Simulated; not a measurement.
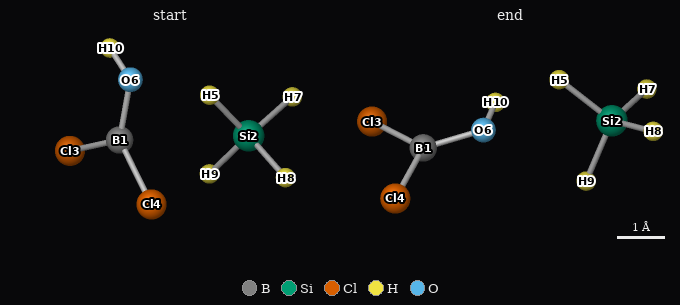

The structure of BSiH$_{5}$OCl$_{2}$ before (left) and after (right) a relaxation, at one scale.

A ball-and-stick model, seen at a tilt.

The run was meant to prepare an end point of a later path (reaction) calculation, from a guessed geometry; whether the relaxed structure still is that end point isn't judged here.

The calculation used an electronic-structure code, RKS B3LYP/6-31G*. Set-up: no spin polarisation; force threshold 0.03 eV/Å; at most 50 steps.

**What changed between the two?**

The relaxation stopped without meeting its thresholds, so the last structure isn't shown to be converged. It used up its limit of 50 steps. Cl4 moves most after the best rigid fit: 2.24 Å. By element the largest moves are Cl 2.24 Å, H 1.53 Å, O 1.12 Å, B 0.93 Å, Si 0.70 Å. Some distances before and after: B1–O6 1.417 → 1.344 Å, Si2–H5 1.444 → 1.492 Å, Si2–H7 1.494 → 1.485 Å, B1–Cl3 1.774 → 1.781 Å. Among the angles between lasting bonds that change: B1–O6–H10 110.6° → 113.6°. After 43 accepted moves (49 points after the start) the energy has fallen by 39.4 kJ/mol. The largest force component goes from 2.3 to 0.037 eV/Å. The line search rejected the trial steps at points 13, 19, 21, 27, 38, 46 of the run, counted from 0. The forces were under the threshold at step 7 (counted from 0), but the run went on from there. The run took 53 s on 2 threads of AMD EPYC 9R45 96-Core Processor (Zen 5), on a shared host, peak memory 0.26 GiB.

Limits of the set-up: the start holds two separate molecules, 2.3 Å apart at their closest, whose relative position is a soft coordinate and is computed without a dispersion correction.
